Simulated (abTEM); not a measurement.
# How ZrAl₃ diffracts electrons along [001]

ZrAl₃, cubic, space group Pm3̄m (No. 221); a = 4.108 Å. A parallel beam of 200 keV electrons enters along [001]; the intensities behind ever thicker crystals come from a multislice simulation (abTEM), averaged over 3 snapshots of vibrating atoms. Each diffracted beam stands for itself alone; its equivalents by symmetry are as strong.

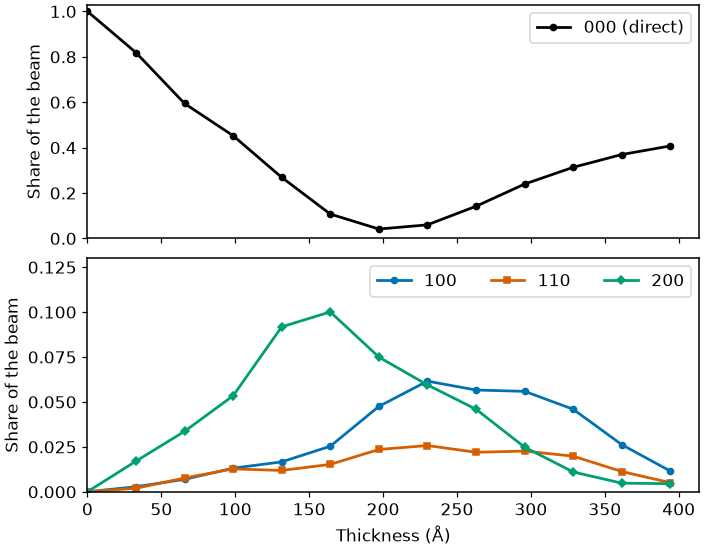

The direct beam falls to 4 % near 197 Å and is back at 41 % near 394 Å. This swing comes from repeated scattering: what leaves the direct beam returns to it further down. The strongest diffracted beam, 200, reaches 10.0 % at 164 Å. The potential includes the change by bonding. With free atoms instead, the largest difference among the thicknesses shown is on 000 at 329 Å: 28.5 instead of 31.3 %. The points lie 33 Å apart, so quicker swings would not show. The structure is taken as given: this run doesn't tell whether it is the form that the compound takes at room conditions.

Cost of the run (abTEM, diffraction pattern, ZrAl3): 60 s of wall time on 1 thread of Arm Neoverse N1, shared host.
